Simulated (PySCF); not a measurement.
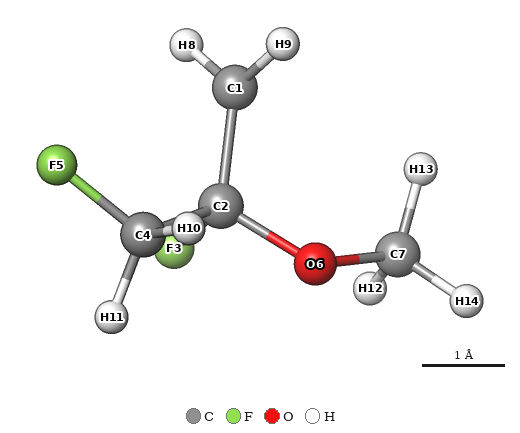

*The structure as given in the input (ball-and-stick view, seen at a tilt; atoms are numbered from 1 in the order of the input).*

Bond lengths as drawn: C–C 1.47 to 1.56 Å, C–F 1.36 to 1.40 Å, C–H 1.07 to 1.09 Å and C–O 1.39 to 1.42 Å.

# EPR calculation of C$_{4}$H$_{7}$F$_{2}$O

The run: EPR calculation of C$_{4}$H$_{7}$F$_{2}$O, multiplicity 2. Method and program: UKS B3LYP, pcH-1 on C F H O, non-relativistic, mean-field spin-orbit, GIAO (PySCF 2.14.0).

It belongs to a series of runs on one base structure; here: H removed from sp3 C.

The input
```
{"job": {"kind": "epr", "basis": "pcH-1"}, "charge": 0, "multiplicity": 2}
C     -0.630216     1.134828     0.671711
C     -0.291835     0.076507    -0.295022
F      0.052669     0.670761    -1.511161
C     -1.491847    -0.873202    -0.576897
F     -2.667047    -0.188939    -0.651574
O      0.736562    -0.773739     0.085736
C      1.975508    -0.124264     0.333608
H     -0.922500     2.100331     0.313422
H     -0.745054     0.873310     1.703882
H     -1.566339    -1.593688     0.240632
H     -1.330312    -1.375823    -1.534253
H      2.355200     0.348514    -0.575443
H      1.867590     0.631756     1.116951
H      2.656944    -0.906824     0.656243
```

The first line tells a small driver script what to run in PySCF; the rest is the geometry in Å.

Launch command:
```bash
OMP_NUM_THREADS=1 python <driver script> task.json out
```

The program's output
```
UKS, coarse grid
  cycle   1  E = -431.36624498  |g| = 6.31e-01
  cycle   2  E = -431.19589749  |g| = 9.90e-01
  cycle   3  E = -431.49278338  |g| = 5.43e-02
  cycle   4  E = -431.49385932  |g| = 2.56e-02
  cycle   5  E = -431.49416812  |g| = 5.11e-03
  cycle   6  E = -431.49418145  |g| = 2.15e-03
  cycle   7  E = -431.49418328  |g| = 1.46e-03
  cycle   8  E = -431.49418420  |g| = 3.01e-04
UKS, final grid
  cycle   1  E = -431.49416536  |g| = 3.47e-04
  cycle   2  E = -431.49416533  |g| = 4.86e-04
  cycle   3  E = -431.49416541  |g| = 5.82e-05
  cycle   4  E = -431.49416541  |g| = 1.31e-05
E = -431.49416541 Eh   <S^2> = 0.7534 (exact 0.7500)
g shifts (ppm)      1          2          3
  rmc          -147       -147       -147
  gc             15         48         33
  oz_so         -26        395        541
  total        -158        297        427
hyperfine (MHz)  atom isotope    a_iso     a_fc   dipolar eigenvalues
    0   13C      93.91      93.91    -82.67    -82.21    164.88
    1   13C     -34.86     -34.86     -2.27     -1.77      4.03
    2   19F      23.16      23.16    -14.41    -12.81     27.22
    3   13C      36.12      36.12     -5.58     -5.03     10.60
    4   19F      59.40      59.40     -9.41     -3.37     12.78
    5   17O     -17.47     -17.47     -7.38      3.53      3.85
    6   13C       5.64       5.64     -2.11     -0.31      2.42
    7    1H     -64.24     -64.24    -39.64     -0.91     40.54
    8    1H     -62.49     -62.49    -39.61     -1.07     40.68
    9    1H      -3.31      -3.31     -3.93     -2.19      6.12
   10    1H      12.14      12.14     -3.56     -1.25      4.81
   11    1H      -0.61      -0.61     -2.24     -1.95      4.19
   12    1H       3.08       3.08     -6.84     -3.47     10.31
   13    1H      -0.17      -0.17     -1.97     -1.26      3.23
```

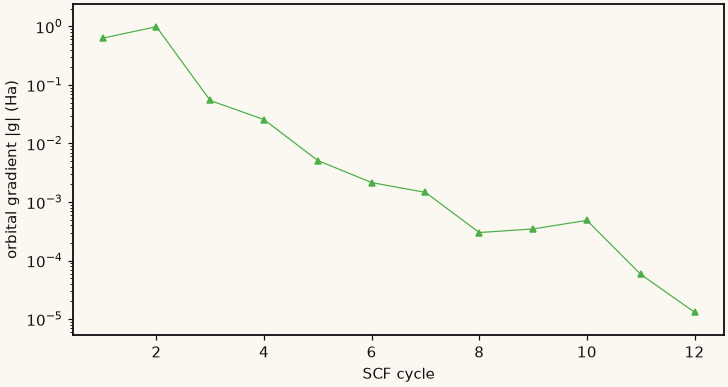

*Convergence of the self-consistent field: orbital gradient |g| against the SCF cycle.*

All cycles printed in the log are drawn one after another.

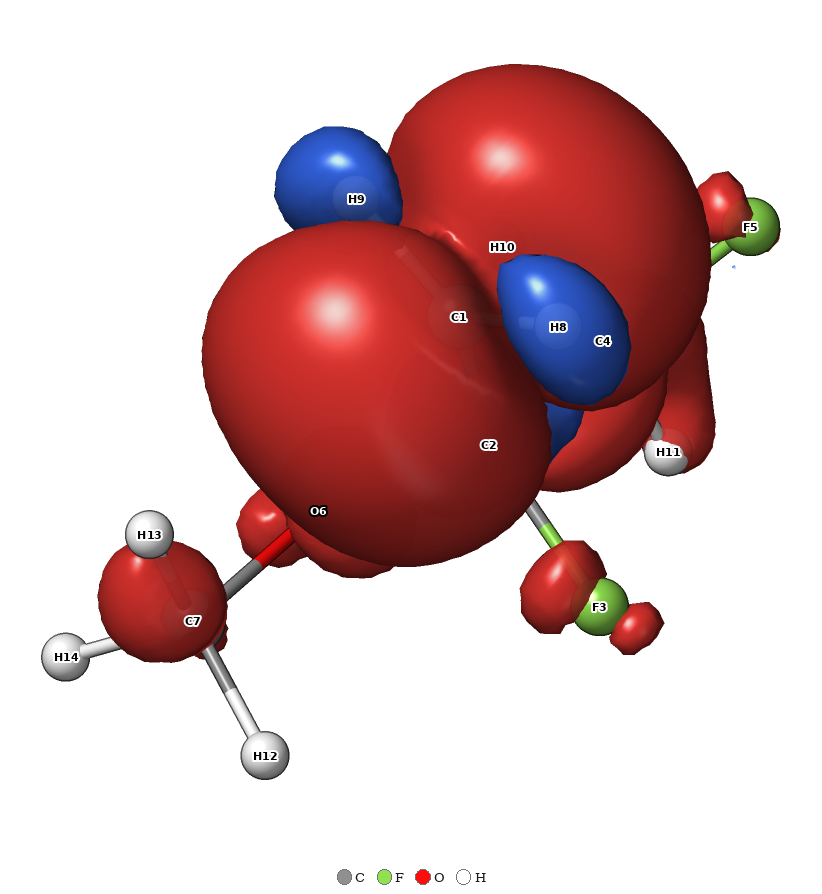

*Isosurfaces of the spin density at +0.008 (red) and −0.008 e/Å³ (blue), seen at an oblique angle.*

The unpaired spin (1 electron) lies mostly on C1 (about 0.7), in electrons by Hirshfeld's partition.

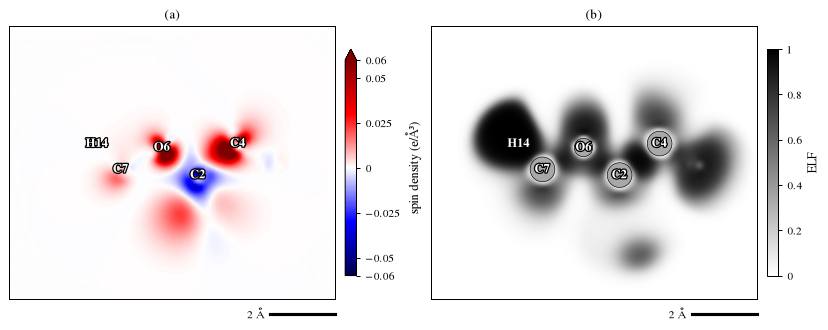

*(a) spin density; (b) electron localisation function on the plane of atoms C4, C2 and O6. Grey discs, where drawn, cover atomic cores.*

The section cuts through C, O and H sites. C–O (1.39 Å): the ELF peaks at about 0.90 between the atoms, which marks a shared but strongly polarised pair. C–H (1.09 Å): the ELF climbs to about 1 towards the hydrogen, as it does in any bond to H (a covalent bond by its length). The unpaired spin (1 electron) lies mostly on C1 (about 0.7), in electrons by Hirshfeld's partition.

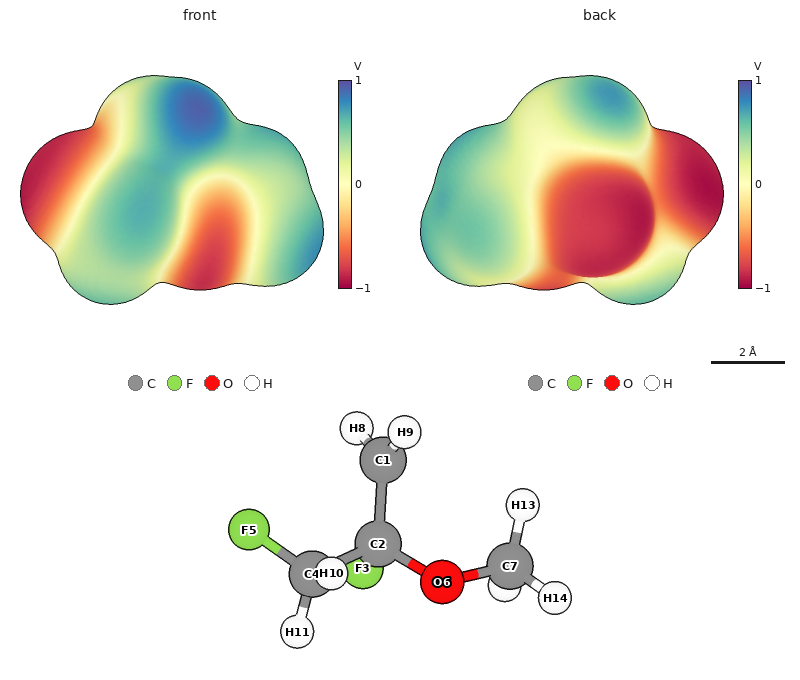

*The molecular electrostatic potential painted on the density surface at 0.001 e/bohr³, seen at a tilt and from behind; the colour scale runs from red (negative) to blue (positive). The bare structure is drawn below in the same view.*

Key numbers

```json
{"quantity": "outcome", "value": "converged"}
{"quantity": "total energy", "value": "−431.494165 hartree"}
{"quantity": "⟨S²⟩", "value": "0.753"}
{"quantity": "isotropic g", "value": "2.0025"}
{"quantity": "hardware", "value": "1 CPU thread, shared host"}
{"quantity": "wall time", "value": "45 s"}
{"quantity": "peak memory", "value": "0.98 GiB"}
```

Hardware used: one thread of Arm Neoverse V1. The machine was shared with other jobs.
